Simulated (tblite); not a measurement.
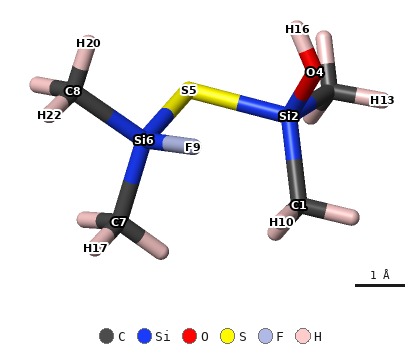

Fig. 1: The starting structure (stick view, seen at a tilt; atoms are numbered from 1 in the order of the input).

**Geometry relaxation of C$_{4}$H$_{13}$FOSSi$_{2}$ (part 1 of 2)**

C$_{4}$H$_{13}$FOSSi$_{2}$, SMILES C[Si](C)(O)S[Si](C)(C)F, computed with GFN2-xTB geometry optimisation, gas phase (tblite 0.8.0).

Input:
```
{"job": {"xc": "GFN2-xTB", "basis": "xTB", "kind": "relax"}, "charge": 0, "multiplicity": 1}
C     -1.606300    -1.335800    -0.745100
Si    -1.621200     0.462300    -0.284300
C     -3.172200     0.833800     0.678900
O     -1.469700     1.491100    -1.581200
S     -0.006000     0.962300     1.044100
Si     1.661900     0.085000     0.032500
C      1.899300    -1.647800     0.614500
C      3.164300     1.133900     0.370900
F      1.422900     0.067800    -1.545000
H     -0.781300    -1.588400    -1.395200
H     -1.566900    -1.979300     0.137100
H     -2.536600    -1.591700    -1.281700
H     -4.068000     0.647000     0.066300
H     -3.204900     1.886000     0.982100
H     -3.260400     0.223700     1.574500
H     -1.161600     2.380800    -1.353100
H      2.763500    -2.110600     0.134100
H      1.025800    -2.280000     0.400100
H      2.070500    -1.685100     1.704500
H      3.019900     2.154400     0.012700
H      3.377300     1.185300     1.441400
H      4.039200     0.724400    -0.135700
```

The first line tells a small driver script what to run in tblite; the rest is the geometry in Å.

Launch command:
```bash
OMP_NUM_THREADS=1 python <driver script> task.json out
```

Log:
```
step      E/eV     max force
  0    -838.92468    1.527
  1    -839.01878    0.368
  2    -839.03059    0.273
  3    -839.04101    0.273
  4    -839.05335    0.302
  5    -839.06297    0.305
  6    -839.07050    0.257
  7    -839.07634    0.205
  8    -839.08102    0.185
  9    -839.08530    0.225
 10    -839.08972    0.214
 11    -839.09446    0.156
 12    -839.09924    0.154
 13    -839.10351    0.154
 14    -839.10713    0.166
 15    -839.11048    0.124
 16    -839.11357    0.137
 17    -839.11602    0.114
 18    -839.11755    0.082
 19    -839.11832    0.051
 20    -839.11881    0.043
 21    -839.11931    0.069
 22    -839.11987    0.084
 23    -839.12037    0.063
 24    -839.12068    0.035
 25    -839.12068    0.035
 26    -839.12080    0.033
 27    -839.12117    0.041
 28    -839.12132    0.041
 29    -839.12152    0.029
 30    -839.12163    0.029
 31    -839.12178    0.028
 32    -839.12195    0.037
 33    -839.12218    0.043
 34    -839.12246    0.036
 35    -839.12276    0.044
 36    -839.12304    0.035
 37    -839.12327    0.039
 38    -839.12346    0.035
 39    -839.12365    0.033
 40    -839.12384    0.034
 41    -839.12401    0.038
 42    -839.12417    0.039
 43    -839.12434    0.039
 44    -839.12452    0.043
 45    -839.12472    0.046
 46    -839.12492    0.040
 47    -839.12506    0.026
 48    -839.12517    0.025
 49    -839.12527    0.031
 50    -839.12542    0.050
 51    -839.12560    0.054
 52    -839.12575    0.036
 53    -839.12583    0.023
 54    -839.12586    0.018
 55    -839.12590    0.016
 56    -839.12595    0.022
 57    -839.12603    0.024
 58    -839.12611    0.024
 59    -839.12618    0.023
 60    -839.12626    0.022
 61    -839.12634    0.021
 62    -839.12640    0.016
 63    -839.12644    0.015
 64    -839.12647    0.016
 65    -839.12651    0.014
 66    -839.12655    0.015
 67    -839.12659    0.013
 68    -839.12662    0.013
 69    -839.12666    0.018
 70    -839.12670    0.018
 71    -839.12674    0.017
 72    -839.12679    0.014
 73    -839.12681    0.011
 74    -839.12683    0.010
 75    -839.12685    0.008
 76    -839.12686    0.009
 77    -839.12687    0.009
 78    -839.12688    0.010
 79    -839.12690    0.011
 80    -839.12691    0.008
 81    -839.12692    0.009
 82    -839.12693    0.009
 83    -839.12694    0.009
 84    -839.12695    0.009
 85    -839.12697    0.008
 86    -839.12698    0.010
 87    -839.12699    0.010
 88    -839.12700    0.014
 89    -839.12703    0.016
 90    -839.12706    0.012
 91    -839.12707    0.008
 92    -839.12708    0.007
 93    -839.12709    0.009
 94    -839.12711    0.013
 95    -839.12713    0.016
 96    -839.12716    0.013
 97    -839.12719    0.009
 98    -839.12720    0.007
 99    -839.12722    0.009
100    -839.12723    0.009
101    -839.12725    0.008
102    -839.12726    0.008
103    -839.12728    0.010
104    -839.12730    0.015
105    -839.12734    0.015
106    -839.12738    0.012
107    -839.12740    0.010
108    -839.12740    0.006
109    -839.12741    0.006
110    -839.12742    0.005
111    -839.12742    0.005
112    -839.12742    0.005
113    -839.12743    0.006
114    -839.12744    0.010
115    -839.12746    0.010
116    -839.12748    0.009
117    -839.12750    0.006
118    -839.12751    0.007
119    -839.12751    0.006
120    -839.12752    0.005
121    -839.12753    0.005
122    -839.12754    0.007
123    -839.12755    0.009
124    -839.12755    0.006
125    -839.12756    0.005
126    -839.12756    0.005
127    -839.12757    0.007
128    -839.12758    0.009
129    -839.12758    0.009
130    -839.12759    0.005
131    -839.12760    0.006
132    -839.12761    0.007
133    -839.12762    0.007
134    -839.12762    0.005
135    -839.12763    0.003
```

Trajectory as extended XYZ (Å, eV, eV/Å), 12 frames, from step=0 to step=135:
```
22
Properties=species:S:1:pos:R:3:forces:R:3 step=0 energy=-838.92468
C    -1.6063   -1.3358   -0.7451   -0.5700  -0.9240  -0.4820
Si   -1.6212    0.4623   -0.2843    0.1640   1.0260  -0.7180
C    -3.1722    0.8338    0.6789   -1.0090   0.3640   0.2170
O    -1.4697    1.4911   -1.5812    0.1040  -0.1210   0.7890
S    -0.0060    0.9623    1.0441    0.2470   0.1710   0.2830
Si    1.6619    0.0850    0.0325   -0.2430   0.6860   0.5730
C     1.8993   -1.6478    0.6145    0.0450  -1.4040   0.6000
C     3.1643    1.1339    0.3709    0.5240   0.4610   0.1040
F     1.4229    0.0678   -1.5450   -0.1510  -0.0160  -0.8080
H    -0.7813   -1.5884   -1.3952    0.1230  -0.0680  -0.0870
H    -1.5669   -1.9793    0.1371    0.0370   0.1680  -0.1480
H    -2.5366   -1.5917   -1.2817    0.4620   0.0930   0.2160
H    -4.0680    0.6470    0.0663    0.3810   0.0840   0.2520
H    -3.2049    1.8860    0.9821   -0.0310  -0.3090   0.0050
H    -3.2604    0.2237    1.5745    0.0180   0.1090  -0.0620
H    -1.1616    2.3808   -1.3531   -0.1780  -0.4930  -0.3110
H     2.7635   -2.1106    0.1341   -0.1360   0.0170   0.0900
H     1.0258   -2.2800    0.4001    0.3370   0.1700   0.1100
H     2.0705   -1.6851    1.7045   -0.1060   0.0050  -0.5480
H     3.0199    2.1544    0.0127    0.0880  -0.1150   0.0830
H     3.3773    1.1853    1.4414   -0.0140   0.0060  -0.2810
H     4.0392    0.7244   -0.1357   -0.0900   0.0910   0.1230
22
Properties=species:S:1:pos:R:3:forces:R:3 step=12 energy=-839.09924
C    -1.6103   -1.3363   -0.7865   -0.0050  -0.0080  -0.0150
Si   -1.6490    0.4853   -0.2605    0.0070  -0.0630   0.0850
C    -3.2269    0.8683    0.7199   -0.0370   0.0080   0.0010
O    -1.4725    1.4257   -1.5714   -0.0770  -0.0210  -0.1040
S     0.0137    0.9857    1.0707   -0.0970   0.0500   0.1080
Si    1.6854    0.0916    0.0895   -0.0220  -0.0070  -0.1230
C     1.9067   -1.7109    0.6256    0.0360   0.0480  -0.0200
C     3.2067    1.1750    0.3721   -0.0230  -0.0370   0.0020
F     1.3971    0.0780   -1.5145    0.0530  -0.0110   0.0370
H    -0.7729   -1.5742   -1.4330    0.0740   0.1030   0.0240
H    -1.5546   -1.9730    0.0921   -0.0040  -0.0250  -0.0210
H    -2.5100   -1.6026   -1.3283   -0.0860   0.0350   0.0020
H    -4.0991    0.6798    0.1061   -0.0620  -0.0390  -0.0850
H    -3.2802    1.9025    1.0383    0.0880   0.0760   0.0330
H    -3.3149    0.2517    1.6062    0.0440  -0.0240   0.0390
H    -1.1748    2.3299   -1.4967    0.0030  -0.0250  -0.0330
H     2.7617   -2.1619    0.1367    0.0940  -0.0230  -0.0310
H     1.0431   -2.3274    0.4002   -0.0580   0.0450  -0.0070
H     2.0733   -1.7515    1.6955    0.0130  -0.0710   0.0750
H     3.0726    2.1893    0.0126   -0.0890   0.0230  -0.0280
H     3.4233    1.2321    1.4316    0.0790   0.0170   0.0560
H     4.0713    0.7623   -0.1339    0.0680  -0.0510   0.0060
22
Properties=species:S:1:pos:R:3:forces:R:3 step=24 energy=-839.12068
C    -1.6145   -1.3250   -0.7940    0.0040  -0.0090  -0.0110
Si   -1.6671    0.4812   -0.2338    0.0100   0.0170  -0.0220
C    -3.2428    0.8837    0.7389   -0.0010   0.0060   0.0120
O    -1.5314    1.3691   -1.5885    0.0030   0.0030  -0.0160
S     0.0021    0.9877    1.0918   -0.0170  -0.0020  -0.0270
Si    1.6948    0.0904    0.1264   -0.0070   0.0050   0.0170
C     1.9235   -1.7202    0.6333    0.0020  -0.0010   0.0000
C     3.2188    1.1776    0.3856   -0.0040   0.0010   0.0040
F     1.4252    0.0783   -1.4795    0.0010   0.0010  -0.0120
H    -0.7615   -1.4996   -1.4407    0.0160  -0.0230   0.0010
H    -1.5534   -2.0007    0.0533   -0.0010  -0.0200  -0.0160
H    -2.5083   -1.5741   -1.3557   -0.0080   0.0030   0.0060
H    -4.1168    0.7046    0.1206    0.0090  -0.0010  -0.0010
H    -3.2705    1.9207    1.0574    0.0260   0.0030   0.0230
H    -3.3286    0.2639    1.6242   -0.0150   0.0190   0.0230
H    -1.1907    2.2603   -1.5891   -0.0070  -0.0070   0.0020
H     2.7765   -2.1639    0.1279   -0.0070   0.0160  -0.0020
H     1.0464   -2.3104    0.3827    0.0210  -0.0070   0.0170
H     2.0885   -1.8083    1.7029   -0.0130  -0.0060  -0.0170
H     3.0530    2.1800    0.0013    0.0090  -0.0080   0.0150
H     3.4679    1.2637    1.4378   -0.0060   0.0070  -0.0120
H     4.0787    0.7606   -0.1305   -0.0150   0.0030   0.0120
22
Properties=species:S:1:pos:R:3:forces:R:3 step=36 energy=-839.12304
C    -1.6142   -1.3376   -0.8038   -0.0030   0.0160  -0.0040
Si   -1.6691    0.4715   -0.2443   -0.0240  -0.0150   0.0050
C    -3.2307    0.8899    0.7487   -0.0010   0.0050  -0.0100
O    -1.5400    1.3616   -1.5983   -0.0090  -0.0150  -0.0160
S    -0.0073    1.0009    1.0759    0.0160  -0.0080   0.0100
Si    1.6866    0.0934    0.1282   -0.0090   0.0020  -0.0220
C     1.9216   -1.7179    0.6335    0.0150   0.0280  -0.0140
C     3.2105    1.1793    0.3948   -0.0130  -0.0200  -0.0040
F     1.4298    0.0795   -1.4816    0.0030  -0.0020   0.0270
H    -0.7603   -1.5204   -1.4483    0.0050   0.0130   0.0180
H    -1.5593   -2.0150    0.0434   -0.0130   0.0040  -0.0260
H    -2.5076   -1.5797   -1.3695   -0.0040  -0.0100   0.0150
H    -4.1121    0.7282    0.1366   -0.0090  -0.0020   0.0020
H    -3.2352    1.9277    1.0673    0.0210  -0.0030   0.0130
H    -3.3248    0.2754    1.6375    0.0170   0.0080  -0.0130
H    -1.2030    2.2543   -1.5937   -0.0060  -0.0030  -0.0040
H     2.7802   -2.1445    0.1242    0.0120  -0.0180  -0.0060
H     1.0547   -2.3225    0.3829    0.0070   0.0180   0.0100
H     2.0919   -1.8069    1.7016   -0.0150  -0.0050   0.0020
H     3.0529    2.1821    0.0089   -0.0040  -0.0040   0.0090
H     3.4574    1.2649    1.4471   -0.0050   0.0060   0.0030
H     4.0676    0.7553   -0.1186    0.0200   0.0060   0.0050
22
Properties=species:S:1:pos:R:3:forces:R:3 step=49 energy=-839.12527
C    -1.6243   -1.3499   -0.8145   -0.0020   0.0000  -0.0100
Si   -1.6806    0.4578   -0.2582    0.0220   0.0160   0.0150
C    -3.2156    0.9045    0.7594   -0.0090   0.0040   0.0020
O    -1.5563    1.3345   -1.6219    0.0000  -0.0010   0.0090
S    -0.0152    0.9925    1.0597   -0.0140   0.0090   0.0130
Si    1.6858    0.0955    0.1223    0.0150  -0.0050   0.0000
C     1.9314   -1.7114    0.6296    0.0050  -0.0190   0.0010
C     3.2049    1.1803    0.4093    0.0130   0.0110   0.0020
F     1.4297    0.0800   -1.4854    0.0100   0.0010  -0.0220
H    -0.7611   -1.5239   -1.4480    0.0080  -0.0140  -0.0060
H    -1.5780   -2.0332    0.0275   -0.0060   0.0080   0.0040
H    -2.5100   -1.5913   -1.3917   -0.0110  -0.0080  -0.0040
H    -4.1158    0.7727    0.1683   -0.0070  -0.0010  -0.0040
H    -3.1796    1.9384    1.0883   -0.0020   0.0040   0.0110
H    -3.3030    0.2853    1.6451   -0.0040  -0.0010   0.0030
H    -1.2354    2.2333   -1.6186   -0.0090  -0.0050  -0.0160
H     2.7927   -2.1386    0.1250    0.0050  -0.0050  -0.0070
H     1.0659   -2.3165    0.3769    0.0000  -0.0090   0.0050
H     2.0961   -1.8002    1.6987   -0.0100   0.0010   0.0000
H     3.0505    2.1835    0.0238    0.0030   0.0070   0.0040
H     3.4342    1.2650    1.4659   -0.0070   0.0060   0.0020
H     4.0734    0.7611   -0.0892    0.0020   0.0000  -0.0010
```

Time and hardware: the GFN2-xTB geometry optimisation behind this (22 atoms in its input) took 1.2 s of wall time on one thread of Arm Neoverse V2. The host was shared with other jobs.
